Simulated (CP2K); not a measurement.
# PM6 run of Si2NH4F3 (SMILES F[SiH2]N[SiH](F)F)

Aim: the energy change on altering one bond length of Si2NH4F3 at PM6, from 2 runs. 

The calculation is run with CP2K 2026.2.

6 further runs of the same task are left out: 2 that didn't finish, 4 set aside as unsound or not needed.

### Step 1. Starting point

Si2NH4F3 has 10 atoms, charge 0, and is taken as a singlet. As SMILES, `F[SiH2]N[SiH](F)F`. The coordinates come from a PBE0-D4/def2-TZVP relaxation. This is one conformer, not always the lowest.

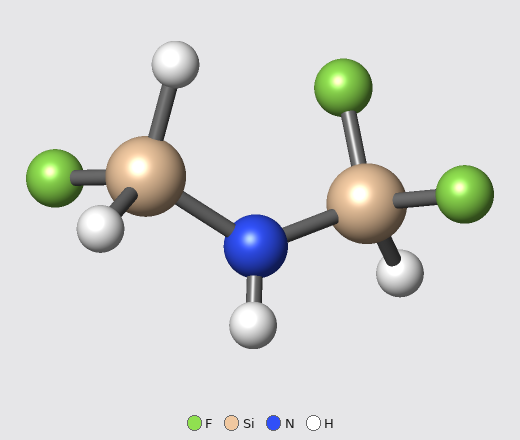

Viewed from a chosen angle; fluorine green, silicon light orange, nitrogen blue, hydrogen white.

### Step 2. Energy and gradient at PM6

Input file molecule.pdb:

```
HETATM    1 F    MOL A   1      -1.075   2.149   1.000  1.00  0.00           F
HETATM    2 Si   MOL A   1      -0.454   0.713   1.320  1.00  0.00          SI
HETATM    3 N    MOL A   1      -0.546  -0.326  -0.048  1.00  0.00           N
HETATM    4 Si   MOL A   1       0.593  -0.606  -1.277  1.00  0.00          SI
HETATM    5 F    MOL A   1       1.337  -1.993  -1.086  1.00  0.00           F
HETATM    6 F    MOL A   1       1.698   0.523  -1.163  1.00  0.00           F
HETATM    7 H    MOL A   1       0.961   0.912   1.684  1.00  0.00           H
HETATM    8 H    MOL A   1      -1.276   0.134   2.406  1.00  0.00           H
HETATM    9 H    MOL A   1      -1.420  -0.826  -0.148  1.00  0.00           H
HETATM   10 H    MOL A   1       0.006  -0.619  -2.625  1.00  0.00           H
END
```

Input file run.inp:

```
&global
   project run
   run_type ENERGY_FORCE
   print_level MEDIUM
&end global
&force_eval
   method QUICKSTEP
   &dft
      &qs
         method PM6
         eps_default 1.0E-10
         &se
            &coulomb
               cutoff [angstrom] 50
               rc_range [angstrom] 0
            &end coulomb
            &exchange
               cutoff [angstrom] 50
               rc_range [angstrom] 0
            &end exchange
         &end se
      &end qs
      &poisson
         periodic NONE
         poisson_solver ANALYTIC
      &end poisson
      # SCF settings
      &scf
         scf_guess ATOMIC
         eps_scf 1.0E-07
         max_scf 40
         &ot
            minimizer DIIS
            preconditioner FULL_SINGLE_INVERSE
         &end ot
         &outer_scf
            eps_scf 1.0E-07
            max_scf 8
         &end outer_scf
      &end scf
      # extra output
      &print
         &moments
            periodic F
            reference COM
            max_moment 1
         &end moments
         &mo_cubes
            nlumo 3
            nhomo -1
            write_cube F
         &end mo_cubes
         &hirshfeld OFF
         &end hirshfeld
      &end print
   &end dft
   &subsys
      &cell
         abc 13.1 14.1 15
         periodic NONE
      &end cell
      &topology
         coord_file_name molecule.pdb
         coord_file_format PDB
         conn_file_format OFF
         &center_coordinates
         &end center_coordinates
      &end topology
   &end subsys
   &print
      &forces ON
      &end forces
   &end print
&end force_eval
```

Started as:

```
OMP_NUM_THREADS=1 cp2k.psmp run.inp > run.out
```

What it wrote:

```text
CP2K| version string:                                       CP2K version 2026.2
[...]
 GLOBAL| Method name                                                        CP2K
[...]
 GLOBAL| Run type                                                   ENERGY_FORCE
[...]
                             - Atoms:                                         10
[...]
                             - Spherical basis functions:                     38
[...]
 Number of electrons:                                                         38
[...]
     1 OT DIIS     0.80E-01    0.0     0.26507652       -58.9454257923 -5.89E+01
[...]
    19 OT DIIS     0.80E-01    0.0     0.00000007       -66.1784722989 -1.44E-12
  *** SCF run converged in    19 steps ***
  Core-core repulsion energy [eV]:                           2820.95586813020236
  Core Hamiltonian energy [eV]:                             -3015.47723904939585
  Two-electron integral energy [eV]:                        -3212.57288369443177
  Electronic energy [eV]:                                   -4621.76368089661264
  Total energy [eV]:                                        -1800.80781276640937
  Atomic reference energy [eV]:                              1787.06404577586613
  Heat of formation [kcal/mol]:                              -316.93882118690203
[...]
 SE_DIPOLE| Moment [Debye]          2.08299687       1.49420889      -0.05675114
 SE_DIPOLE| Derivative [a.u.]       0.00000000       0.00000000       0.00000000
 *** WARNING in qs_scf_post_se.F:140 :: Printing of MO cube files not ***
 *** implemented for Semi-Empirical method.                           ***
 ENERGY| Total FORCE_EVAL ( QS ) energy [hartree]            -66.178472298921420
 FORCES| Atomic forces [hartree/bohr]
 FORCES|   Atom     x               y               z               |f|
 FORCES|      1  7.82860026E-04 -2.17143305E-03  2.83504176E-03   3.65587925E-03
 FORCES|      2  6.48761196E-03  6.98044487E-03  1.65529251E-02   1.91001322E-02
 FORCES|      3 -4.51930860E-03  8.99671781E-05  1.10985574E-03   4.65446282E-03
 FORCES|      4  1.28121641E-02  6.01722003E-04 -1.22080664E-02   1.77073574E-02
 FORCES|      5 -2.60672071E-03  3.53257002E-03 -2.84532270E-03   5.23162547E-03
 FORCES|      6 -4.01203749E-04 -4.66882154E-03 -7.27751627E-03   8.65569767E-03
 FORCES|      7 -7.78673131E-03  1.11344723E-03 -2.77064669E-04   7.87081406E-03
 FORCES|      8  3.94532343E-03  4.75325620E-03 -6.87267193E-03   9.24081386E-03
 FORCES|      9 -1.49365704E-02 -1.10124737E-02 -3.34357597E-03   1.88561717E-02
 FORCES|     10  6.22257519E-03  7.81320780E-04  1.23263954E-02   1.38300733E-02
 FORCES| Sum     5.55111512E-17  4.85722573E-16 -3.43475248E-16
 FORCES| Total atomic force                                       5.97480671E-16
[...]
```

Run time: 0.58 s. Hardware: 1 thread of Arm Neoverse V2, shared host.

### Step 3. The distorted shape at the same level

molecule.pdb, as its differences from that of step 2:

```diff
@@ -1,2 +1,2 @@
-HETATM    1 F    MOL A   1      -1.075   2.149   1.000  1.00  0.00           F
+HETATM    1 F    MOL A   1      -1.447   3.011   0.808  1.00  0.00           F
 HETATM    2 Si   MOL A   1      -0.454   0.713   1.320  1.00  0.00          SI
```

Input file gas.inp:

```
&FORCE_EVAL
 METHOD Quickstep
 &DFT
  &QS
   METHOD PM6
   EPS_DEFAULT 1.0E-10
   &SE
    &COULOMB
     CUTOFF [angstrom] 50
     RC_RANGE [angstrom] 0
    &END COULOMB
    &EXCHANGE
     CUTOFF [angstrom] 50
     RC_RANGE [angstrom] 0
    &END EXCHANGE
   &END SE
  &END QS
  &POISSON
   PERIODIC NONE
   POISSON_SOLVER ANALYTIC
  &END POISSON
  &SCF
   SCF_GUESS ATOMIC
   EPS_SCF 1.0E-07
   MAX_SCF 40
   &OT
    MINIMIZER DIIS
    PRECONDITIONER FULL_SINGLE_INVERSE
   &END OT
   &OUTER_SCF
    EPS_SCF 1.0E-07
    MAX_SCF 8
   &END OUTER_SCF
  &END SCF
  &PRINT
   &MOMENTS
    PERIODIC F
    REFERENCE COM
    MAX_MOMENT 1
   &END MOMENTS
   &MO_CUBES
    NLUMO 3
    NHOMO -1
    WRITE_CUBE F
   &END MO_CUBES
   &HIRSHFELD OFF
   &END HIRSHFELD
  &END PRINT
 &END DFT
 &SUBSYS
  &CELL
   ABC 13.1 15 15
   PERIODIC NONE
  &END CELL
  &TOPOLOGY
   COORD_FILE_NAME molecule.pdb
   COORD_FILE_FORMAT PDB
   CONN_FILE_FORMAT OFF
   &CENTER_COORDINATES
   &END CENTER_COORDINATES
  &END TOPOLOGY
 &END SUBSYS
 &PRINT
  &FORCES ON
  &END FORCES
 &END PRINT
&END FORCE_EVAL

&GLOBAL
 PROJECT_NAME gas
 RUN_TYPE ENERGY_FORCE
 PRINT_LEVEL MEDIUM
&END GLOBAL
```

Started as:

```
OMP_NUM_THREADS=1 cp2k.psmp -i gas.inp -o gas.out
```

What it wrote:

```text
CP2K| version string:                                       CP2K version 2026.2
[...]
 GLOBAL| Method name                                                        CP2K
[...]
 GLOBAL| Run type                                                   ENERGY_FORCE
[...]
                             - Atoms:                                         10
[...]
                             - Spherical basis functions:                     38
[...]
 Number of electrons:                                                         38
[...]
     1 OT DIIS     0.80E-01    0.0     0.26446534       -59.0790323414 -5.91E+01
[...]
    22 OT DIIS     0.80E-01    0.0     0.00000010       -66.0329927544 -2.00E-12
  *** SCF run converged in    22 steps ***
  Core-core repulsion energy [eV]:                           2671.37651474339145
  Core Hamiltonian energy [eV]:                             -3033.15372641129443
  Two-electron integral energy [eV]:                        -2870.14380274095765
  Electronic energy [eV]:                                   -4468.22562778177326
  Total energy [eV]:                                        -1796.84911303838248
  Atomic reference energy [eV]:                              1787.06404577586613
  Heat of formation [kcal/mol]:                              -225.64902952373606
[...]
 SE_DIPOLE| Moment [Debye]         -0.15088196       6.37162109      -1.01052037
 SE_DIPOLE| Derivative [a.u.]       0.00000000       0.00000000       0.00000000
 *** WARNING in qs_scf_post_se.F:140 :: Printing of MO cube files not ***
 *** implemented for Semi-Empirical method.                           ***
 ENERGY| Total FORCE_EVAL ( QS ) energy [hartree]            -66.032992754446070
 FORCES| Atomic forces [hartree/bohr]
 FORCES|   Atom     x               y               z               |f|
 FORCES|      1  2.43471163E-02 -5.92535629E-02  1.28769869E-02   6.53420506E-02
 FORCES|      2 -1.22404860E-02  5.36473353E-02  8.83667617E-03   5.57310769E-02
 FORCES|      3 -8.84997392E-03  4.99757536E-03  5.38496116E-03   1.15019826E-02
 FORCES|      4  1.56800836E-02  3.87159284E-04 -1.93611255E-02   2.49172248E-02
 FORCES|      5 -2.74289361E-03  3.54862566E-03 -1.85497337E-03   4.85356938E-03
 FORCES|      6 -5.20292988E-04 -4.88156409E-03 -5.98647075E-03   7.74197680E-03
 FORCES|      7 -6.99788918E-03  4.63124175E-03 -1.10470811E-03   8.46399628E-03
 FORCES|      8  9.67691980E-04  7.53715033E-03 -6.46399611E-03   9.97638755E-03
 FORCES|      9 -1.57364461E-02 -1.12365484E-02 -4.80897771E-03   1.99254114E-02
 FORCES|     10  6.09308991E-03  6.22587631E-04  1.24816273E-02   1.39033945E-02
 FORCES| Sum    -8.04911693E-16 -9.92261828E-16 -6.41847686E-16
 FORCES| Total atomic force                                       1.42983734E-15
[...]
```

Run time: 0.6 s. Hardware: 1 thread of Arm Neoverse V2, shared host.

### Step 4. What came out

Level: PM6.

| quantity | value |
| --- | --- |
| first shape: total energy | -66.17847 Eh |
| first shape: dipole moment | 2.56 D |
| first shape: heat of formation at this unrelaxed shape | -316.9 kcal/mol |
| first shape: largest force on an atom | 0.982 eV/Å |
| distorted shape: total energy | -66.03299 Eh |
| distorted shape: dipole moment | 6.45 D |
| distorted shape: heat of formation at this unrelaxed shape | -225.6 kcal/mol |
| distorted shape: largest force on an atom | 3.360 eV/Å |
| energy change with the F1–Si2 bond stretched from 1.597 to 2.555 Å | 3.959 eV |

**Reading.** One bond (distorted shape) is far stretched, which a spin-restricted single reference describes badly. With the F1–Si2 bond stretched from 1.597 to 2.555 Å the energy rises by 3.96 eV (91 kcal/mol). The first shape isn't relaxed at this level, so the change isn't measured from a minimum. A restricted reference can't describe the breaking bond well at this length. The largest force (first shape) is 0.98 eV/Å: the shape isn't a stationary point for this species at this level.
